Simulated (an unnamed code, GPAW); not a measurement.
# Ta2N(OH)2 MXene monolayer in an electric field, part 2 of 3

Aim: the dipole that a field along the normal induces in Ta2N(OH)2 MXene monolayer.

GPAW 26.7.0 and the unnamed code; unnamed-code plane waves; layer without images along its normal, relaxation of atoms and in-plane cell; PAW set soft_1 (the session's first sound run).

So far. Step 2 (Relaxing the atoms): The relaxation lowered the energy of the cell by 0.754 eV.

### 3. Plane waves, PBE

With the geometry fixed, the planar mean of the potential gives the vacuum level on each side.

This step: GPAW, PAW setups; slab in vacuum (GPAW 26.7.0).

The cell differs from the one that the last finished run ended in (c 37.563 → 22.555 Å).

The input, run.py:

```python
import json
import numpy as np
from ase import Atoms
from gpaw import GPAW, PW

slab = Atoms(
    ['H', 'O', 'Ta', 'N', 'Ta', 'O', 'H'],
    positions=[
        [-0.00000, 1.90277, 8.00000],
        [-0.00000, 1.90277, 8.98004],
        [1.64784, 0.95138, 10.26123],
        [0.00000, -0.00000, 11.27754],
        [-0.00000, 1.90277, 12.29385],
        [1.64784, 0.95138, 13.57504],
        [1.64784, 0.95138, 14.55508]],
    cell=[[3.29569, 0.0, 0.0], [-1.64784, 2.85415, -0.0], [0.0, -0.0, 22.5551]],
    pbc=[True, True, False],
    magmoms=[0.0, 0.0, 1.0, 0.0, 1.0, 0.0, 0.0])

slab.calc = GPAW(mode=PW(500), xc='PBE', kpts={'size': (12, 12, 1), 'gamma': True},
                 occupations={'name': 'fermi-dirac', 'width': 0.05}, nbands='160%',
                 convergence={'density': 1e-05}, maxiter=200,
                 poissonsolver={'dipolelayer': 'xy'},
                 symmetry={'tolerance': 1e-3}, txt='slab.txt')
result = {}
energy = slab.get_potential_energy()
fermi = slab.calc.get_fermi_level()
v = slab.calc.get_electrostatic_potential().mean((0, 1)) - fermi
n = slab.calc.get_pseudo_density().mean((0, 1))
L = slab.cell[2, 2]
z = np.arange(len(v)) * L / len(v)
low, high = slab.positions[:, 2].min(), slab.positions[:, 2].max()
below, above = np.interp([low - 5.8, high + 5.8], z, v)
slopes = [np.interp(x, z, np.gradient(v, z)) for x in (low - 5.8, high + 5.8)]
eps = np.array([[slab.calc.get_eigenvalues(k, s) for k in range(len(slab.calc.get_ibz_k_points()))]
                for s in range(slab.calc.get_number_of_spins())]) - fermi
top, bottom = eps[eps < 0].max(), eps[eps > 0].min()
dipole = slab.get_dipole_moment()[2]
print(f'energy {energy:.4f} eV, Fermi level {fermi:.4f} eV, dipole {dipole:.5f} e A')
print(f'potential 5.8 A off the faces, from the Fermi level: lower {below:.4f} eV, upper {above:.4f} eV')
print(f'slope of the potential there: lower {slopes[0]:.5f}, upper {slopes[1]:.5f} eV/A')
print(f'nearest levels on the mesh: {top:.4f} and {bottom:.4f} eV')
print('magnetic moment', round(slab.get_magnetic_moment(), 3))
result.update(energy=energy, fermi=fermi, dipole=dipole, below=below, above=above, slopes=slopes, edges=[top, bottom],
              z=z.tolist(), v=v.tolist(), n=n.tolist(), positions=slab.positions.tolist(),
              forces=slab.get_forces(apply_constraint=False).tolist(), moments=slab.get_magnetic_moments().tolist())
json.dump(result, open('result.json', 'w'))
```

Run with:

```console
$ OMP_NUM_THREADS=1 OPENBLAS_NUM_THREADS=1 python run.py
```

Log:

```text
energy -50.7289 eV, Fermi level 1.8100 eV, dipole -0.00033 e A
potential 5.8 A off the faces, from the Fermi level: lower 2.5223 eV, upper 2.5286 eV
slope of the potential there: lower -0.00220, upper 0.00220 eV/A
nearest levels on the mesh: -0.0657 and 0.0188 eV
magnetic moment 0.0
```

Numbers from this step:

```yaml
dipole_along_the_normal: -3.33e-4 e·Å
levels_nearest_the_fermi_level_on_the_mesh: -0.06565, 0.01880 eV from the Fermi level
upper_work_function: 2.529 eV
lower_work_function: 2.522 eV
sum_of_the_site_moments: 0 μB
```

The electrostatic potential energy of an electron (without an applied field's), less the Fermi level, planar mean oscillates, so the rows of the table below give means over windows of 1.5 Å about each position, cut where the curve ends. Its maxima inside the range that stand out by 2 % of the span (Å: eV): 8.3: -0.642, 9.4: -7.58, 10.9: -13.5, 11.7: -13.5, 13.2: -7.57, 14.3: -0.636. Its minima: 8.0: -1.36, 9.0: -10.6, 10.2: -22.9, 11.3: -16.6, 12.3: -22.9, 13.5: -10.6, 14.6: -1.35.

Table of electrostatic potential energy of an electron (without an applied field's), less the Fermi level, planar mean by z; means over each step:

```csv
z (Å),"electrostatic potential energy of an electron (without an applied field's), less the Fermi level, planar mean (eV)"
0.75,2.52
2.25,2.52
3.75,2.51
5.25,2.41
6.75,1.67
8.25,-2.55
9.75,-14.6
11.25,-15.5
12.75,-14.9
14.25,-2.94
15.75,1.61
17.25,2.41
18.75,2.52
20.25,2.53
21.75,2.53
```

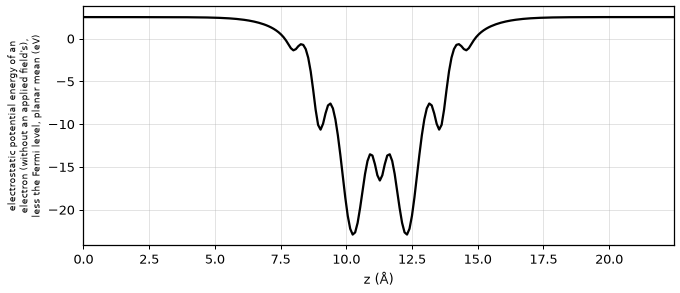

Electrostatic potential energy of an electron (without an applied field's), less the Fermi level, planar mean, plotted against z.

The pseudo valence density, planar mean oscillates, so the rows of the table below give means over windows of 1.32 Å about each position, cut where the curve ends. Its maxima inside the range that stand out by 2 % of the span (Å: e/Å³): 9.0: 0.826, 10.3: 1.27, 11.3: 0.822, 12.2: 1.27, 13.5: 0.826. Its minima: 9.6: 0.500, 10.9: 0.792, 11.7: 0.792, 13.0: 0.500.

The pseudo valence density, planar mean by z; means over each step:

```csv
z (Å),"pseudo valence density, planar mean (e/Å³)"
3.30,7.5e-5
4.62,5.1e-4
5.94,0.00269
7.26,0.0305
8.58,0.460
9.90,0.858
11.22,0.836
12.54,0.886
13.86,0.505
15.18,0.0415
16.50,0.00309
17.82,5.9e-4
19.14,8.9e-5
```

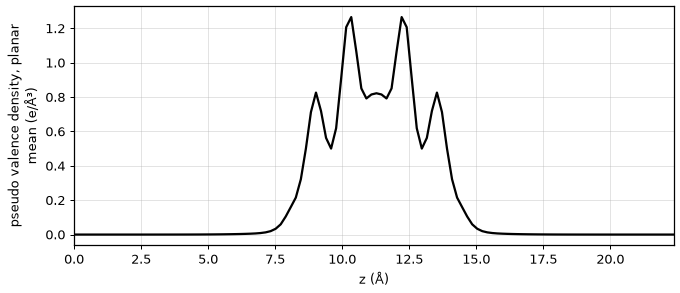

Pseudo valence density, planar mean, plotted against z.

Force by atom:

```csv
atom,x (eV/Å),y (eV/Å),z (eV/Å),size
H1,0.000,0.000,-0.173,0.173
O2,0.000,0.000,0.184,0.184
Ta3,0.000,0.000,-0.116,0.116
N4,0.000,0.000,0.000,0.000
Ta5,0.000,0.000,0.116,0.116
O6,0.000,0.000,-0.184,0.184
H7,0.000,0.000,0.173,0.173
```

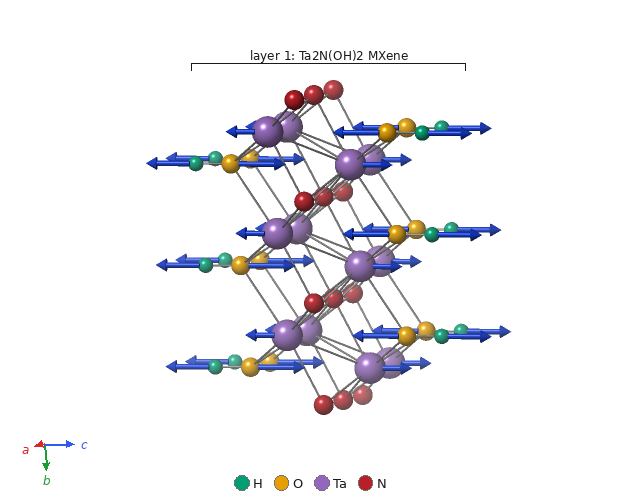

Force as arrows, the longest 0.184 eV/Å. 2×3×1 cells are drawn. Some periodic images of atoms are drawn too.

The potential is flat to 0.002 eV/Å where it is read, so the vacuum is wide enough. The geometry is the other program's minimum; here the largest force on a free atom is 0.18 eV/Å.

### 4. In a field

A uniform field along the normal polarises the slab; the atoms stay fixed, so this is the electronic response alone.

Changes to run.py since step 3:

```diff
@@ -4,2 +4,3 @@
 from gpaw import GPAW, PW
+from gpaw.external import ConstantElectricField
 
@@ -23,2 +24,3 @@
                  poissonsolver={'dipolelayer': 'xy'},
+                 external=ConstantElectricField(-0.2, [0, 0, 1]),
                  symmetry={'tolerance': 1e-3}, txt='slab.txt')
```

Log:

```text
energy -50.7413 eV, Fermi level 1.7964 eV, dipole -0.12338 e A
potential 5.8 A off the faces, from the Fermi level: lower 1.3696 eV, upper 3.7413 eV
slope of the potential there: lower -0.00154, upper 0.00427 eV/A
nearest levels on the mesh: -0.0690 and 0.0201 eV
magnetic moment -0.0
```

This step gave:

```
dipole along the normal                                         : -0.1234 e·Å
levels nearest the Fermi level on the mesh                      : -0.06898, 0.02010 eV from the Fermi level
potential below the slab, the applied field's own ramp left out : 1.370 eV from the Fermi level
potential above the slab, the applied field's own ramp left out : 3.741 eV from the Fermi level
```

The electrostatic potential energy of an electron (without an applied field's), less the Fermi level, planar mean oscillates, so the rows of the table below give means over windows of 1 Å about each position, cut where the curve ends. Its maxima inside the range that stand out by 2 % of the span (Å: eV): 8.3: -1.28, 9.4: -7.96, 10.9: -13.6, 11.7: -13.4, 13.2: -7.19, 14.3: -0.00222, 22.0: 3.74. Its minima: 8.0: -2.07, 9.0: -11.1, 10.2: -23.1, 11.3: -16.6, 12.3: -22.7, 13.5: -10.2, 14.6: -0.649.

Electrostatic potential energy of an electron (without an applied field's), less the Fermi level, planar mean against z; means over each step:

```csv
z (Å),"electrostatic potential energy of an electron (without an applied field's), less the Fermi level, planar mean (eV)"
0,1.82
1,1.37
2,1.37
3,1.37
4,1.36
5,1.33
6,1.17
7,0.510
8,-1.42
9,-7.97
10,-17.8
11,-15.7
12,-18.3
13,-11.2
14,-3.54
15,0.994
16,2.93
17,3.50
18,3.68
19,3.73
20,3.74
21,3.74
22,3.61
```

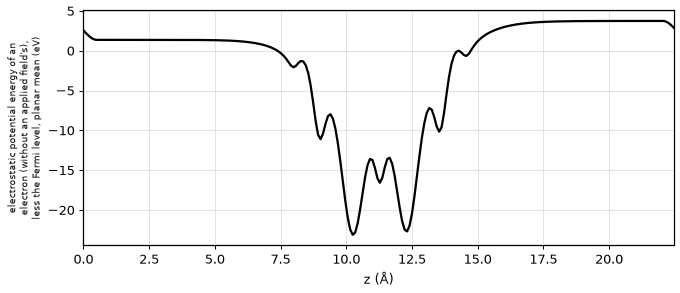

Electrostatic potential energy of an electron (without an applied field's), less the Fermi level, planar mean, plotted against z.

Force by atom:

```csv
atom,x (eV/Å),y (eV/Å),z (eV/Å),size
H1,0.000,0.000,-0.136,0.136
O2,0.000,0.000,0.127,0.127
Ta3,0.000,0.000,-0.087,0.087
N4,0.000,0.000,-0.017,0.017
Ta5,0.000,0.000,0.139,0.139
O6,0.000,0.000,-0.232,0.232
H7,0.000,0.000,0.204,0.204
```

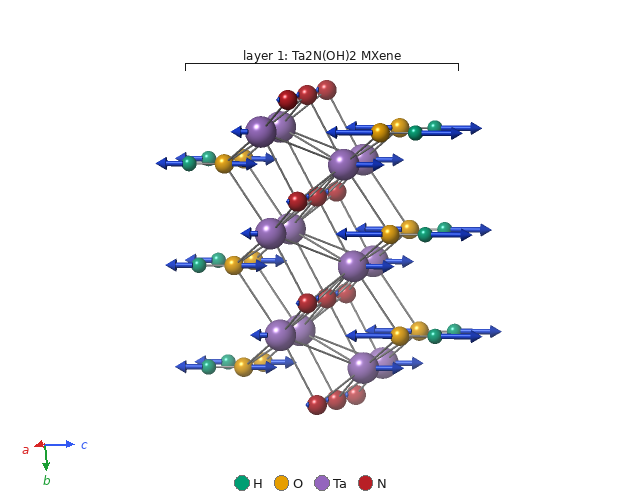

Force as arrows, the longest 0.232 eV/Å. 2×3×1 cells are drawn. Some periodic images of atoms are drawn too.

The dipole is now -0.123 e Å, against -3.3e-4 in the run without a field.

### 5. In a field

Changes to run.py since step 4:

```diff
@@ -24,3 +24,3 @@
                  poissonsolver={'dipolelayer': 'xy'},
-                 external=ConstantElectricField(-0.2, [0, 0, 1]),
+                 external=ConstantElectricField(-0.1, [0, 0, 1]),
                  symmetry={'tolerance': 1e-3}, txt='slab.txt')
```

Log:

```text
energy -50.7320 eV, Fermi level 1.8066 eV, dipole -0.06159 e A
potential 5.8 A off the faces, from the Fermi level: lower 1.9408 eV, upper 3.1248 eV
slope of the potential there: lower -0.00178, upper 0.00298 eV/A
nearest levels on the mesh: -0.0665 and 0.0192 eV
magnetic moment 0.0
```

Numbers from this step:

- dipole along the normal: -0.06159 e·Å
- levels nearest the Fermi level on the mesh: -0.06654, 0.01919 eV from the Fermi level
- potential below the slab, the applied field's own ramp left out: 1.941 eV from the Fermi level
- potential above the slab, the applied field's own ramp left out: 3.125 eV from the Fermi level

The electrostatic potential energy of an electron (without an applied field's), less the Fermi level, planar mean oscillates, so the rows of the table below give means over windows of 1.5 Å about each position, cut where the curve ends. Its maxima inside the range that stand out by 2 % of the span (Å: eV): 8.3: -0.960, 9.4: -7.77, 10.9: -13.5, 11.7: -13.5, 13.2: -7.38, 14.3: -0.320. Its minima: 8.0: -1.71, 9.0: -10.9, 10.2: -23.0, 11.3: -16.6, 12.3: -22.8, 13.5: -10.4, 14.6: -1.00.

Electrostatic potential energy of an electron (without an applied field's), less the Fermi level, planar mean against z; means over each step:

```csv
z (Å),"electrostatic potential energy of an electron (without an applied field's), less the Fermi level, planar mean (eV)"
0.75,2.02
2.25,1.94
3.75,1.93
5.25,1.85
6.75,1.19
8.25,-2.87
9.75,-14.8
11.25,-15.5
12.75,-14.8
14.25,-2.63
15.75,2.09
17.25,2.97
18.75,3.11
20.25,3.12
21.75,3.08
```

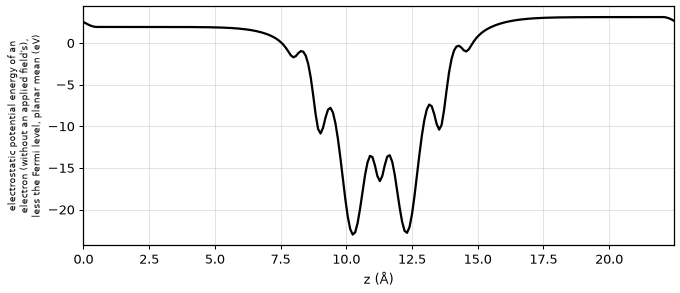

Electrostatic potential energy of an electron (without an applied field's), less the Fermi level, planar mean, plotted against z.

Force by atom:

```csv
atom,x (eV/Å),y (eV/Å),z (eV/Å),size
H1,0.000,0.000,-0.155,0.155
O2,0.000,0.000,0.157,0.157
Ta3,0.000,0.000,-0.102,0.102
N4,0.000,0.000,-0.009,0.009
Ta5,0.000,0.000,0.129,0.129
O6,0.000,0.000,-0.209,0.209
H7,0.000,0.000,0.189,0.189
```

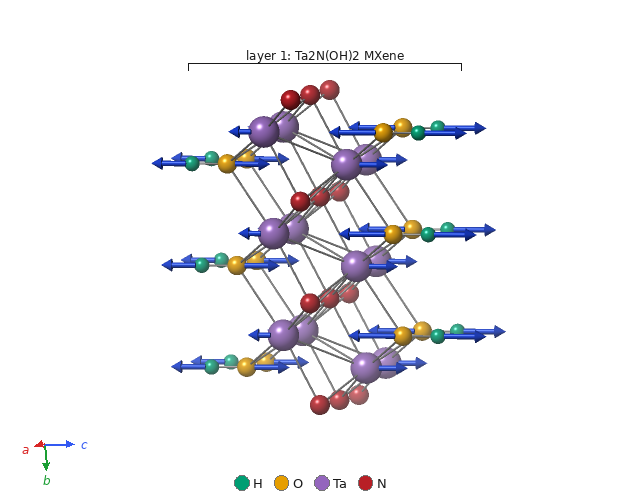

Force as arrows, the longest 0.209 eV/Å. 2×3×1 cells are drawn. Some periodic images of atoms are drawn too.

The dipole is now -0.0616 e Å, against -3.3e-4 in the run without a field.

### 6. Field on

Changes to run.py since step 5:

```diff
@@ -24,3 +24,3 @@
                  poissonsolver={'dipolelayer': 'xy'},
-                 external=ConstantElectricField(-0.1, [0, 0, 1]),
+                 external=ConstantElectricField(-0.05, [0, 0, 1]),
                  symmetry={'tolerance': 1e-3}, txt='slab.txt')
```

Log:

```text
energy -50.7297 eV, Fermi level 1.8093 eV, dipole -0.03076 e A
potential 5.8 A off the faces, from the Fermi level: lower 2.2314 eV, upper 2.8227 eV
slope of the potential there: lower -0.00195, upper 0.00253 eV/A
nearest levels on the mesh: -0.0660 and 0.0190 eV
magnetic moment 0.0
```

### 7. In a field

Changes to run.py since step 6:

```diff
@@ -24,3 +24,3 @@
                  poissonsolver={'dipolelayer': 'xy'},
-                 external=ConstantElectricField(-0.05, [0, 0, 1]),
+                 external=ConstantElectricField(0.05, [0, 0, 1]),
                  symmetry={'tolerance': 1e-3}, txt='slab.txt')
```

Log:

```text
energy -50.7297 eV, Fermi level 1.8093 eV, dipole 0.03076 e A
potential 5.8 A off the faces, from the Fermi level: lower 2.8227 eV, upper 2.2314 eV
slope of the potential there: lower -0.00253, upper 0.00195 eV/A
nearest levels on the mesh: -0.0660 and 0.0190 eV
magnetic moment 0.0
```

The electrostatic potential energy of an electron (without an applied field's), less the Fermi level, planar mean oscillates, so the rows of the table below give means over windows of 1.5 Å about each position, cut where the curve ends. Its maxima inside the range that stand out by 2 % of the span (Å: eV): 8.3: -0.479, 9.4: -7.48, 10.9: -13.5, 11.7: -13.5, 13.2: -7.67, 14.3: -0.800. Its minima: 8.0: -1.18, 9.0: -10.5, 10.2: -22.8, 11.3: -16.6, 12.3: -22.9, 13.5: -10.7, 14.6: -1.53.

Electrostatic potential energy of an electron (without an applied field's), less the Fermi level, planar mean against z; means over each step:

```csv
z (Å),"electrostatic potential energy of an electron (without an applied field's), less the Fermi level, planar mean (eV)"
0.75,2.79
2.25,2.82
3.75,2.81
5.25,2.70
6.75,1.92
8.25,-2.39
9.75,-14.5
11.25,-15.5
12.75,-15.0
14.25,-3.10
15.75,1.37
17.25,2.12
18.75,2.22
20.25,2.23
21.75,2.25
```

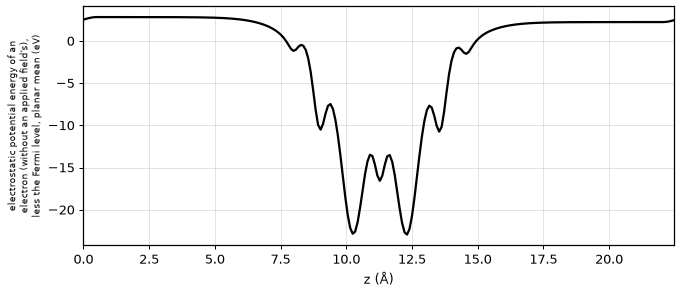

Electrostatic potential energy of an electron (without an applied field's), less the Fermi level, planar mean against z.

### 8. In a field

Changes to run.py since step 7:

```diff
@@ -24,3 +24,3 @@
                  poissonsolver={'dipolelayer': 'xy'},
-                 external=ConstantElectricField(0.05, [0, 0, 1]),
+                 external=ConstantElectricField(0.1, [0, 0, 1]),
                  symmetry={'tolerance': 1e-3}, txt='slab.txt')
```

Log:

```text
energy -50.7320 eV, Fermi level 1.8066 eV, dipole 0.06158 e A
potential 5.8 A off the faces, from the Fermi level: lower 3.1248 eV, upper 1.9408 eV
slope of the potential there: lower -0.00298, upper 0.00178 eV/A
nearest levels on the mesh: -0.0665 and 0.0192 eV
magnetic moment 0.0
```

The dipole is now 0.0616 e Å, against -3.3e-4 in the run without a field.

### 9. In a field

Changes to run.py since step 8:

```diff
@@ -24,3 +24,3 @@
                  poissonsolver={'dipolelayer': 'xy'},
-                 external=ConstantElectricField(0.1, [0, 0, 1]),
+                 external=ConstantElectricField(0.2, [0, 0, 1]),
                  symmetry={'tolerance': 1e-3}, txt='slab.txt')
```

Log:

```text
energy -50.7413 eV, Fermi level 1.7964 eV, dipole 0.12338 e A
potential 5.8 A off the faces, from the Fermi level: lower 3.7413 eV, upper 1.3696 eV
slope of the potential there: lower -0.00427, upper 0.00154 eV/A
nearest levels on the mesh: -0.0690 and 0.0201 eV
magnetic moment -0.0
```

The dipole is now 0.123 e Å, against -3.3e-4 in the run without a field.

[end of part 2 of 3]

[Logs are printed without paths, hosts, clocks, repeated set-up lines and the standing remarks that a program may print on its own settings, such as how far it seeks lower states.]

[Hosts, paths, dates, database ids (printed as entryN), source tags and the programs' standing remarks are cut or masked in the printed files.]
